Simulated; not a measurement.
# Geometry relaxation, with input and output: C3H4F2 (charge +1)

System: C3H4F2, charge +1, multiplicity 2.
Method: r2SCAN/def2-SVP, UKS.

The geometry comes from this level: PBE0-D4/def2-TZVP. Figures and captions count atoms from 1; the log counts them from 0 in places.

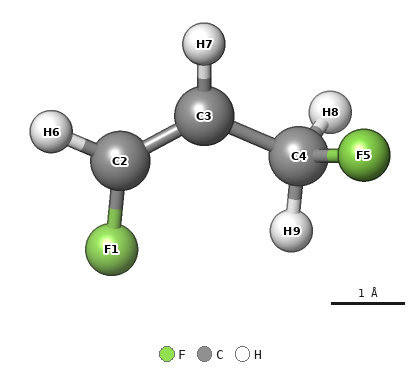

Figure 1. The starting structure (ball-and-stick view, seen at a tilt; atoms are numbered from 1 in the order of the input).

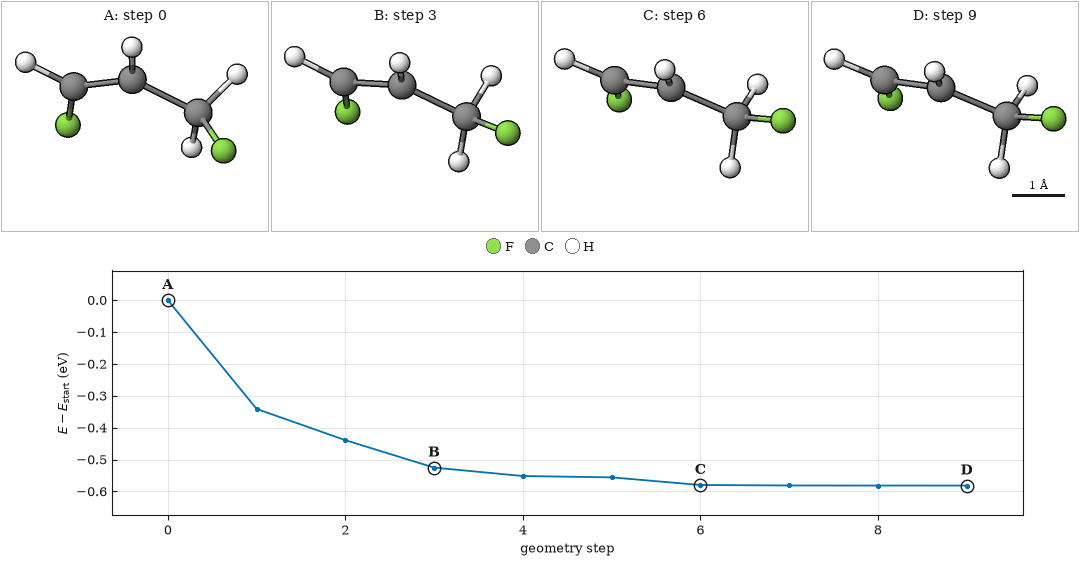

Figure 2. Frames of the relaxation (ball-and-stick view, seen at a tilt) above the curves, on which the letters mark them (the first geometry is step 0 here and step 1 in the log).

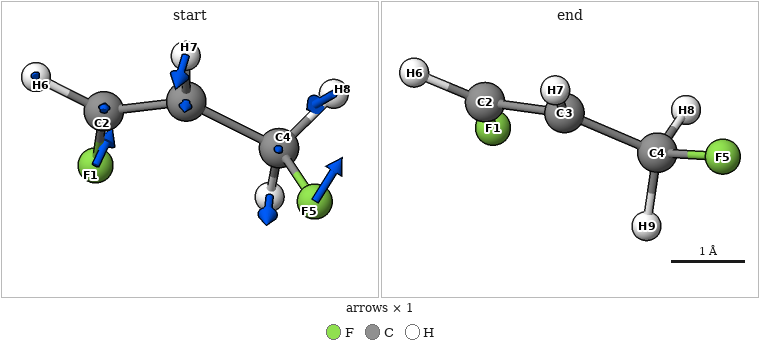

Figure 3. Before (left) and after (right) the relaxation, at one scale (ball-and-stick view, seen at a tilt). The blue arrows give the displacements, at true length. The largest move after the best rigid fit is that of F5, 0.73 Å. By element the largest moves are F 0.73 Å, H 0.71 Å, C 0.20 Å. Distances before and after: C2–C3 1.320 → 1.403 Å, F1–C2 1.336 → 1.284 Å, C4–F5 1.387 → 1.338 Å, C4–H8 1.095 → 1.123 Å. Among the angles that change: H8–C4–H9 109.1° → 101.9°, F5–C4–H8 107.0° → 110.6°, C3–C4–F5 109.9° → 113.2°. The energy falls by 0.582 eV in 9 geometry steps. Largest force component: 5.2 eV/Å at the start, 0.0084 eV/Å at the end. (Atoms are counted from 1 in the order of the input.)

The input and output of the run follow.

## The input
```yaml
crystal:
  periodic: [false, false, false]
  atoms:
    - {symbol: F, position_ang: [-1.771300, 0.696200, -0.764200]}
    - {symbol: C, position_ang: [-0.756800, -0.083800, -1.148800]}
    - {symbol: C, position_ang: [0.269900, -0.355400, -0.364300]}
    - {symbol: C, position_ang: [0.439500, 0.155200, 1.019400]}
    - {symbol: F, position_ang: [1.656600, 0.811400, 1.133700]}
    - {symbol: H, position_ang: [-0.888900, -0.458700, -2.156900]}
    - {symbol: H, position_ang: [1.042400, -1.001300, -0.765600]}
    - {symbol: H, position_ang: [0.449800, -0.666700, 1.742700]}
    - {symbol: H, position_ang: [-0.352600, 0.856800, 1.286900]}
basis:
  gaussian: {orbitals: def2-SVP}
total_charge: 1
magnetization: {spin_polarized: true, initial_magnetization: 1}
hamiltonian: {xc: r2scan}
relax: {}
```

Command:
```bash
dft run job.yaml --threads 1 --pin off --max-ram 3480MiB --events-out events.jsonl --progress --plain --runs-dir runs
```

## Log
```
The last accepted step is kept in runs//last_step.txt (removed where the run ends without a failure and the disk answers)
Functional definition: r2SCAN
  name "r2SCAN"
  parameter k0 = 0.174
  parameter k1 = 0.065
  parameter a1 = 4.9479
  exchange = r2scan_x(k0 = k0, k1 = k1, a1 = a1)
  correlation = r2scan_c
1002 factors; their error is unknown
mean field evaluation 1: about -8581.7558 eV, gradient 3.9e1 eV
mean field evaluation 2: about -8565.4554 eV, gradient 7.1e1 eV
mean field evaluation 4: about -8587.6471 eV, gradient 6.7e0 eV
mean field evaluation 8: about -8587.8966 eV, gradient 3.2e-1 eV
mean field evaluation 16: about -8587.8376 eV, gradient 7.9e-4 eV
mean field -8587.83755236 eV, -315.5972090037 hartree, gradient 5.1e-5 eV, S^2 0.753164; 2 other end points of the search recorded, 0 dependent functions left out
the calculation of the forces begins
reference -8587.83755981 eV, -315.5972092778 hartree; 20, 19 occupied and 70, 71 virtual orbitals, 1002 factors
relax step   1: F+E_penalty+E_count = -8587.83755236 eV  Δ(F+E_penalty+E_count) = +0.000e0 eV  max|allowed force component| = 5.187e0 eV/Å  Δτ_max = 0.0000 Å  (63 SCF iters, accepted)
these checks for a lower state are left out or cut short: starts, cluster_reference, orbital_swaps, neighbouring_geometries, increment
1002 factors; their error is unknown
mean field evaluation 32: about -8588.2412 eV, gradient 8.6e-3 eV
mean field -8588.17868542 eV, -315.6097454126 hartree, gradient 2.0e-5 eV, S^2 0.753681; 0 other end points of the search recorded, 0 dependent functions left out
the calculation of the forces begins
reference -8588.17869300 eV, -315.6097456912 hartree; 20, 19 occupied and 70, 71 virtual orbitals, 1002 factors
relax step   2: F+E_penalty+E_count = -8588.17868542 eV  Δ(F+E_penalty+E_count) = -3.411e-1 eV  max|allowed force component| = 1.964e0 eV/Å  Δτ_max = 0.1654 Å  (41 SCF iters, accepted)
these checks for a lower state are left out or cut short: starts, cluster_reference, orbital_swaps, neighbouring_geometries, increment
1002 factors; their error is unknown
mean field -8588.27671249 eV, -315.6133478409 hartree, gradient 2.3e-5 eV, S^2 0.753986; 0 other end points of the search recorded, 0 dependent functions left out
the calculation of the forces begins
reference -8588.27672013 eV, -315.6133481216 hartree; 20, 19 occupied and 70, 71 virtual orbitals, 1002 factors
relax step   3: F+E_penalty+E_count = -8588.27671249 eV  Δ(F+E_penalty+E_count) = -9.803e-2 eV  max|allowed force component| = 9.211e-1 eV/Å  Δτ_max = 0.1949 Å  (41 SCF iters, accepted)
these checks for a lower state are left out or cut short: starts, cluster_reference, orbital_swaps, neighbouring_geometries, increment
1002 factors; their error is unknown
mean field -8588.36282129 eV, -315.6165122810 hartree, gradient 2.3e-5 eV, S^2 0.753652; 0 other end points of the search recorded, 0 dependent functions left out
the calculation of the forces begins
reference -8588.36282882 eV, -315.6165125578 hartree; 20, 19 occupied and 70, 71 virtual orbitals, 1002 factors
relax step   4: F+E_penalty+E_count = -8588.36282129 eV  Δ(F+E_penalty+E_count) = -8.611e-2 eV  max|allowed force component| = 7.182e-1 eV/Å  Δτ_max = 0.2000 Å  (42 SCF iters, accepted)
these checks for a lower state are left out or cut short: starts, cluster_reference, orbital_swaps, neighbouring_geometries, increment
1002 factors; their error is unknown
mean field -8588.38918827 eV, -315.6174812496 hartree, gradient 1.1e-5 eV, S^2 0.753537; 0 other end points of the search recorded, 0 dependent functions left out
the calculation of the forces begins
reference -8588.38919582 eV, -315.6174815270 hartree; 20, 19 occupied and 70, 71 virtual orbitals, 1002 factors
relax step   5: F+E_penalty+E_count = -8588.38918827 eV  Δ(F+E_penalty+E_count) = -2.637e-2 eV  max|allowed force component| = 3.551e-1 eV/Å  Δτ_max = 0.0659 Å  (38 SCF iters, accepted)
these checks for a lower state are left out or cut short: starts, cluster_reference, orbital_swaps, neighbouring_geometries, increment
1002 factors; their error is unknown
mean field evaluation 64: about -8588.3933 eV, gradient 1.8e-1 eV
mean field -8588.39344106 eV, -315.6176375370 hartree, gradient 1.8e-5 eV, S^2 0.753418; 0 other end points of the search recorded, 0 dependent functions left out
the calculation of the forces begins
reference -8588.39344859 eV, -315.6176378134 hartree; 20, 19 occupied and 70, 71 virtual orbitals, 1002 factors
relax step   6: F+E_penalty+E_count = -8588.39344106 eV  Δ(F+E_penalty+E_count) = -4.253e-3 eV  max|allowed force component| = 6.832e-1 eV/Å  Δτ_max = 0.2000 Å  (41 SCF iters, accepted)
these checks for a lower state are left out or cut short: starts, cluster_reference, orbital_swaps, neighbouring_geometries, increment
1002 factors; their error is unknown
mean field -8588.41735404 eV, -315.6185163224 hartree, gradient 2.5e-5 eV, S^2 0.753494; 0 other end points of the search recorded, 0 dependent functions left out
the calculation of the forces begins
reference -8588.41736157 eV, -315.6185165995 hartree; 20, 19 occupied and 70, 71 virtual orbitals, 1002 factors
relax step   7: F+E_penalty+E_count = -8588.41735404 eV  Δ(F+E_penalty+E_count) = -2.391e-2 eV  max|allowed force component| = 8.358e-2 eV/Å  Δτ_max = 0.0460 Å  (37 SCF iters, accepted)
these checks for a lower state are left out or cut short: starts, cluster_reference, orbital_swaps, neighbouring_geometries, increment
1002 factors; their error is unknown
mean field -8588.41887719 eV, -315.6185722975 hartree, gradient 1.6e-5 eV, S^2 0.753498; 0 other end points of the search recorded, 0 dependent functions left out
the calculation of the forces begins
reference -8588.41888473 eV, -315.6185725743 hartree; 20, 19 occupied and 70, 71 virtual orbitals, 1002 factors
relax step   8: F+E_penalty+E_count = -8588.41887719 eV  Δ(F+E_penalty+E_count) = -1.523e-3 eV  max|allowed force component| = 4.942e-2 eV/Å  Δτ_max = 0.0298 Å  (37 SCF iters, accepted)
these checks for a lower state are left out or cut short: starts, cluster_reference, orbital_swaps, neighbouring_geometries, increment
1002 factors; their error is unknown
mean field -8588.41911030 eV, -315.6185808638 hartree, gradient 1.8e-5 eV, S^2 0.753501; 0 other end points of the search recorded, 0 dependent functions left out
the calculation of the forces begins
reference -8588.41911782 eV, -315.6185811405 hartree; 20, 19 occupied and 70, 71 virtual orbitals, 1002 factors
relax step   9: F+E_penalty+E_count = -8588.41911030 eV  Δ(F+E_penalty+E_count) = -2.331e-4 eV  max|allowed force component| = 1.560e-2 eV/Å  Δτ_max = 0.0100 Å  (38 SCF iters, accepted)
these checks for a lower state are left out or cut short: starts, cluster_reference, orbital_swaps, neighbouring_geometries, increment
1002 factors; their error is unknown
mean field -8588.41913974 eV, -315.6185819460 hartree, gradient 2.1e-5 eV, S^2 0.753503; 0 other end points of the search recorded, 0 dependent functions left out
the calculation of the forces begins
reference -8588.41914727 eV, -315.6185822226 hartree; 20, 19 occupied and 70, 71 virtual orbitals, 1002 factors
relax step  10: F+E_penalty+E_count = -8588.41913974 eV  Δ(F+E_penalty+E_count) = -2.945e-5 eV  max|allowed force component| = 8.382e-3 eV/Å  Δτ_max = 0.0047 Å  (29 SCF iters, accepted)
1002 factors; their error is unknown
mean field evaluation 96: about -8588.4785 eV, gradient 1.8e-1 eV
mean field -8588.41913974 eV, -315.6185819460 hartree, gradient 2.2e-5 eV, S^2 0.753503; 1 other end points of the search recorded, 0 dependent functions left out
the calculation of the forces begins
reference -8588.41914727 eV, -315.6185822226 hartree; 20, 19 occupied and 70, 71 virtual orbitals, 1002 factors
Total energy: -8588.41914727 eV, -315.6185822226 hartree
Atom 0 at    -1.915319     0.134674    -0.504507 Å, force    -0.000183    -0.001222     0.001212 eV/Å
Atom 1 at    -0.839391    -0.216354    -1.110250 Å, force    -0.000183     0.002770    -0.005764 eV/Å
Atom 2 at     0.380801    -0.189919    -0.418473 Å, force    -0.000576    -0.000980     0.001284 eV/Å
Atom 3 at     0.499569     0.220879     0.976669 Å, force    -0.003551     0.001229    -0.004494 eV/Å
Atom 4 at     1.754960     0.171466     1.436134 Å, force     0.008382    -0.000274     0.003991 eV/Å
Atom 5 at    -0.964433    -0.519345    -2.159619 Å, force     0.001968    -0.000811     0.003665 eV/Å
Atom 6 at     1.283809    -0.496244    -0.966153 Å, force    -0.004817     0.001673     0.002725 eV/Å
Atom 7 at    -0.180905    -0.401003     1.618012 Å, force    -0.000984     0.000269    -0.001241 eV/Å
Atom 8 at     0.069509     1.249547     1.111088 Å, force    -0.000056    -0.002655    -0.001379 eV/Å
Dipole moment:    -0.272831    -0.140043    -0.589019 e Å
```

## Trajectory as extended XYZ (Å, eV, eV/Å), 10 frames, from step=1 to step=10
```
9
Properties=species:S:1:pos:R:3:forces:R:3 step=1 energy=-8587.83755
F    -1.7713    0.6962   -0.7642    1.9252  -1.2506  -0.3658
C    -0.7568   -0.0838   -1.1488   -5.1870   1.9511  -1.9642
C     0.2699   -0.3554   -0.3643    3.0783  -0.5472   3.2797
C     0.4395    0.1552    1.0194    0.9840   1.1342  -0.4894
F     1.6566    0.8114    1.1337   -0.6463  -0.6954  -0.2928
H    -0.8889   -0.4587   -2.1569   -0.1041  -0.1857  -0.5188
H     1.0424   -1.0013   -0.7656    0.5732  -0.0682  -0.3192
H     0.4498   -0.6667    1.7427   -0.2697  -0.6116   0.3561
H    -0.3526    0.8568    1.2869   -0.3535   0.2734   0.3143
9
Properties=species:S:1:pos:R:3:forces:R:3 step=2 energy=-8588.17869
F    -1.7914    0.6353   -0.7578    0.9476  -0.7409  -0.1214
C    -0.8063   -0.1221   -1.1579   -1.9637   0.8616  -0.5355
C     0.2815   -0.3556   -0.3457    1.1584   0.0650   0.9222
C     0.4371    0.1769    1.0294    1.1154   0.3641  -0.3696
F     1.7151    0.6904    1.1462   -0.7976  -0.4195  -0.0306
H    -0.9316   -0.4816   -2.1846    0.0378  -0.1620  -0.1177
H     1.1468   -0.8773   -0.7986   -0.1934   0.1171   0.1286
H     0.3413   -0.6645    1.7550   -0.2498  -0.0929   0.0577
H    -0.3039    0.9521    1.2970   -0.0548   0.0076   0.0662
9
Properties=species:S:1:pos:R:3:forces:R:3 step=3 energy=-8588.27671
F    -1.8462    0.4996   -0.7077    0.1527   0.1300   0.0638
C    -0.8199   -0.1062   -1.1796   -0.1336  -0.6061   0.2697
C     0.3357   -0.2627   -0.3723   -0.1817   0.0341  -0.3001
C     0.4628    0.2111    1.0174    0.8349  -0.0632   0.0572
F     1.7787    0.5372    1.2485   -0.9211  -0.2486   0.0478
H    -0.9932   -0.5591   -2.1757    0.3148   0.2081   0.1441
H     1.2121   -0.7701   -0.8262   -0.2544   0.2332   0.1051
H     0.1698   -0.6590    1.7025    0.0248   0.4995  -0.3807
H    -0.2113    1.0631    1.2760    0.1637  -0.1871  -0.0070
9
Properties=species:S:1:pos:R:3:forces:R:3 step=4 energy=-8588.36282
F    -1.8181    0.4191   -0.5685   -0.3609   0.0099  -0.0583
C    -0.8298   -0.1689   -1.1285    0.3829  -0.0559   0.0783
C     0.3752   -0.2445   -0.4035   -0.1190   0.0598   0.0296
C     0.4773    0.2275    0.9790    0.6129   0.1013  -0.1158
F     1.7673    0.4397    1.3461   -0.7182  -0.2091  -0.0449
H    -1.0037   -0.5532   -2.1460    0.0029   0.0288   0.0683
H     1.2633   -0.6869   -0.8726    0.0071  -0.0177  -0.1060
H     0.0122   -0.6033    1.5927    0.0865   0.1883   0.0763
H    -0.1551    1.1242    1.1841    0.1057  -0.1056   0.0725
9
Properties=species:S:1:pos:R:3:forces:R:3 step=5 energy=-8588.38919
F    -1.8489    0.3643   -0.5674   -0.2514   0.0394   0.0349
C    -0.8313   -0.1742   -1.1256    0.2678  -0.0926  -0.0203
C     0.3755   -0.2344   -0.4079   -0.0856   0.0616   0.0848
C     0.4945    0.2295    0.9721    0.1585   0.0560  -0.0157
F     1.7731    0.3940    1.3577   -0.3551  -0.1194   0.0020
H    -0.9872   -0.5433   -2.1502    0.0129   0.0087   0.0278
H     1.2610   -0.6647   -0.8929    0.0184   0.0013  -0.0998
H    -0.0258   -0.5507    1.6039    0.1160  -0.0139   0.0308
H    -0.1223    1.1332    1.1932    0.1186   0.0590  -0.0445
9
Properties=species:S:1:pos:R:3:forces:R:3 step=6 energy=-8588.39344
F    -1.9279    0.1921   -0.5334    0.4817  -0.0972  -0.1134
C    -0.8340   -0.1960   -1.1022   -0.6832  -0.0254   0.0441
C     0.3733   -0.2069   -0.4035    0.3878   0.0468  -0.3607
C     0.5071    0.2294    0.9713   -0.3248  -0.1711   0.3957
F     1.7473    0.2280    1.4469    0.4886   0.0198  -0.0442
H    -0.9402   -0.5260   -2.1413   -0.0617   0.0100  -0.1335
H     1.2521   -0.5425   -0.9834   -0.0578   0.0243   0.2335
H    -0.1216   -0.4569    1.6141   -0.1232   0.1971  -0.0884
H     0.0325    1.2325    1.1147   -0.1074  -0.0043   0.0670
9
Properties=species:S:1:pos:R:3:forces:R:3 step=7 energy=-8588.41735
F    -1.9182    0.1652   -0.5211    0.0559  -0.0184   0.0040
C    -0.8412   -0.2111   -1.1101    0.0038   0.0260  -0.0453
C     0.3775   -0.1944   -0.4159   -0.0160   0.0331   0.0836
C     0.5041    0.2293    0.9761   -0.0134   0.0112  -0.0607
F     1.7639    0.2073    1.4258   -0.0235  -0.0186  -0.0099
H    -0.9552   -0.5203   -2.1588   -0.0395  -0.0099   0.0042
H     1.2708   -0.5344   -0.9588    0.0198   0.0144   0.0061
H    -0.1551   -0.4261    1.6071   -0.0009  -0.0308   0.0563
H     0.0420    1.2382    1.1386    0.0138  -0.0071  -0.0382
9
Properties=species:S:1:pos:R:3:forces:R:3 step=8 energy=-8588.41888
F    -1.9102    0.1469   -0.5050   -0.0124  -0.0027  -0.0086
C    -0.8370   -0.2140   -1.1103   -0.0256   0.0177   0.0381
C     0.3822   -0.1917   -0.4173   -0.0157  -0.0149  -0.0494
C     0.5005    0.2220    0.9759   -0.0014   0.0027   0.0113
F     1.7563    0.1836    1.4350   -0.0089   0.0005   0.0021
H    -0.9652   -0.5204   -2.1577    0.0063  -0.0063  -0.0148
H     1.2801   -0.5072   -0.9665    0.0386   0.0008   0.0098
H    -0.1748   -0.4091    1.6144    0.0057  -0.0081   0.0105
H     0.0567    1.2436    1.1145    0.0133   0.0103   0.0010
9
Properties=species:S:1:pos:R:3:forces:R:3 step=9 energy=-8588.41911
F    -1.9146    0.1389   -0.5054    0.0074  -0.0003   0.0054
C    -0.8389   -0.2152   -1.1099   -0.0150   0.0003  -0.0056
C     0.3813   -0.1906   -0.4183   -0.0011   0.0034   0.0099
C     0.5002    0.2211    0.9765    0.0022  -0.0015  -0.0029
F     1.7559    0.1756    1.4364   -0.0156  -0.0007  -0.0067
H    -0.9650   -0.5199   -2.1584    0.0057  -0.0026  -0.0062
H     1.2831   -0.4995   -0.9657    0.0076  -0.0015  -0.0038
H    -0.1788   -0.4041    1.6163    0.0037  -0.0001   0.0057
H     0.0654    1.2474    1.1114    0.0052   0.0031   0.0042
9
Properties=species:S:1:pos:R:3:forces:R:3 step=10 energy=-8588.41914
F    -1.9153    0.1347   -0.5045   -0.0002  -0.0012   0.0012
C    -0.8394   -0.2164   -1.1102   -0.0002   0.0028  -0.0058
C     0.3808   -0.1899   -0.4185   -0.0006  -0.0010   0.0013
C     0.4996    0.2209    0.9767   -0.0036   0.0012  -0.0045
F     1.7550    0.1715    1.4361    0.0084  -0.0003   0.0040
H    -0.9644   -0.5193   -2.1596    0.0020  -0.0008   0.0037
H     1.2838   -0.4962   -0.9662   -0.0048   0.0017   0.0027
H    -0.1809   -0.4010    1.6180   -0.0010   0.0003  -0.0012
H     0.0695    1.2495    1.1111   -0.0001  -0.0027  -0.0014
```

## Key numbers

- outcome: converged
- total energy: −315.618582 hartree
- basis functions: 90
- largest force: 0.009 eV/Å
- ⟨S²⟩: 0.754
- SCF solution under orbital rotations: stable
- hardware: 1 thread of Arm Neoverse V2, 24 GiB of memory available, shared host
- wall time: 90 s
- peak memory: 0.18 GiB
